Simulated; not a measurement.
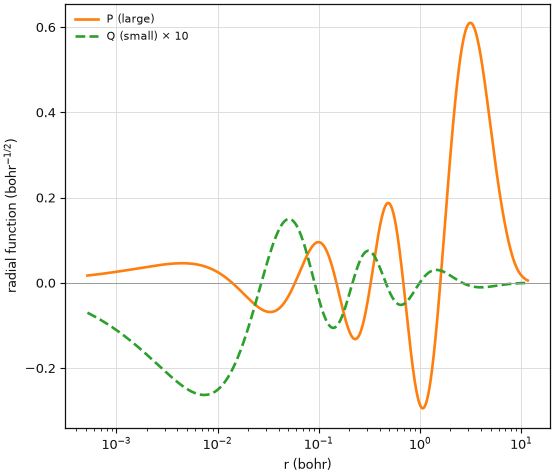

The berkelium ion Bk⁺ in the configuration [Rn] 5f9 7s1 (open shells shared over both j by 2j + 1). Level of theory: Dirac Kohn-Sham, PW91, spin-unpolarised, spherical densities, finite nucleus. Computed with the in-house radial solver.

The plot shows the large and small radial components of the 7s1/2 spinor.

### Read the plot.

The spinor has κ = −1: the large component has l = 0 and 6 radial nodes (r = 0.0140, 0.0582, 0.150, 0.326, 0.686 and 1.59 bohr), the small one has l = 1. The small component carries 0.0045 % of the norm; ⟨r⟩ = 3.63 bohr and the eigenvalue is −9.27 eV.

The run behind this took 0.22 s of wall time on one thread (processor not recorded).
